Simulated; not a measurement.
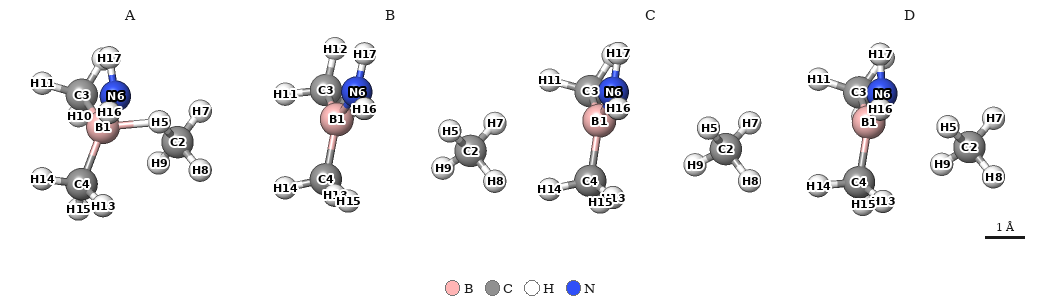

4 geometries from one relaxation of C3H12BN (started from a transition state, displaced along its imaginary mode), in shuffled order. The picture is a ball-and-stick view, seen at a tilt.

Method: RKS PBE0-D4/def2-TZVP. Set-up: force threshold 0.005 eV/Å; at most 200 steps.

> Order the frames from highest to lowest energy.

A, D, C, B. They are steps 0, 3, 6, 20, at +173.8 kJ/mol, +30.4 kJ/mol, +3.51 kJ/mol relative to the last. After 20 geometry steps the energy has fallen by 173.8 kJ/mol. Largest force component: 2.9 eV/Å at the start, 0.0033 eV/Å at the end. The forces were under the threshold at step 14 (counted from 0), but the run went on from there. The largest moves after the best rigid fit, 1.05 Å, are those of H7 and H8. By element the largest moves are H 1.05 Å, C 0.95 Å, B 0.77 Å, N 0.52 Å. Some distances before and after: B1–C2 2.050 → 3.759 Å, B1–H5 1.474 → 2.965 Å, B1–N6 1.499 → 1.399 Å, B1–C3 1.596 → 1.577 Å. Among the angles between lasting bonds that change: H5–C2–H9 127.7° → 109.4°, H5–C2–H7 100.2° → 109.6°, B1–C3–H10 116.4° → 110.5°. Cost: 27 s on 8 threads of Intel Xeon 6975P-C (shared host).
